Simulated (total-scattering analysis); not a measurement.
# Amorphous Zr: g(r) and the number of neighbours

Amorphous Zr at 300 K, in a periodic box of 500 atoms; classical molecular dynamics, EAM Zr potential (Mendelev and Ackland, Philos. Mag. Lett. 87, 349 (2007)). The density is 6.41 g/cm³. All curves are averages over 8.0 ps. How it was made: 500 atoms placed at random at 6.06 g/cm³, melted at 2870 K for 8 ps, cooled at 1000 K/ps. So fast a quench leaves no time for crystals.

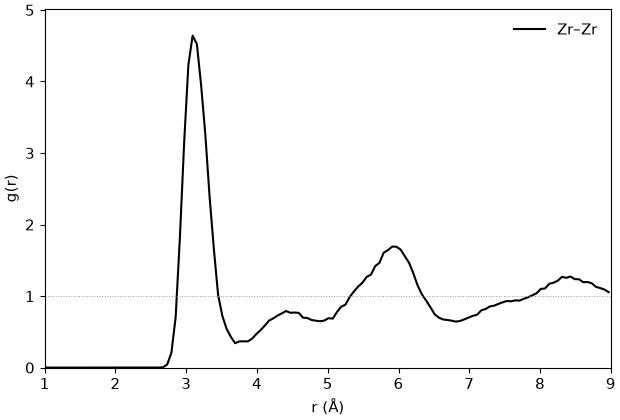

The Zr–Zr curve has its first peak at 3.10 Å and its first minimum at 3.78 Å. Counting up to there gives 10.92 Zr atoms around each Zr. g(r) doesn't fall to zero there (it stays at 0.36), so the count depends somewhat on where the shell is taken to end.

Values given without a source come from calculations.

The run (LAMMPS, dynamics of 12870 steps in all, Zr, 500 atoms) took 11 s on 1 thread of Arm Neoverse V2, shared host.
